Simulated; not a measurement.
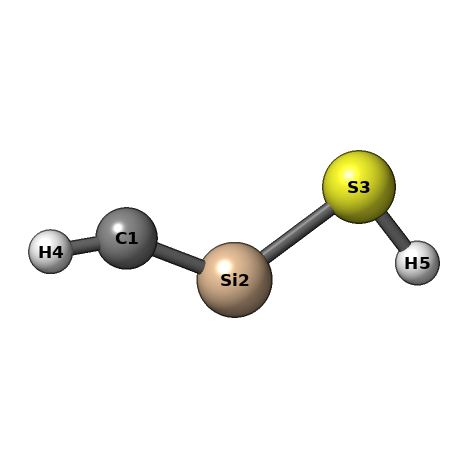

The atoms are numbered. The geometry was computed by an optimisation with PBE0-D4/def2-TZVP. No frequency run is at hand to confirm it as a minimum.

What are the angles Si2–C1–H4, C1–Si2–S3, Si2–S3–H5?

```tsv
angle	degrees
Si2–C1–H4	150.6
C1–Si2–S3	123.8
Si2–S3–H5	94.0
```

The PBE0-D4/def2-TZVP run behind this (5 atoms in its input) took 27 s of wall time on 2 threads of Intel Xeon at 2.5 GHz. The host was shared, and the program was a development build.
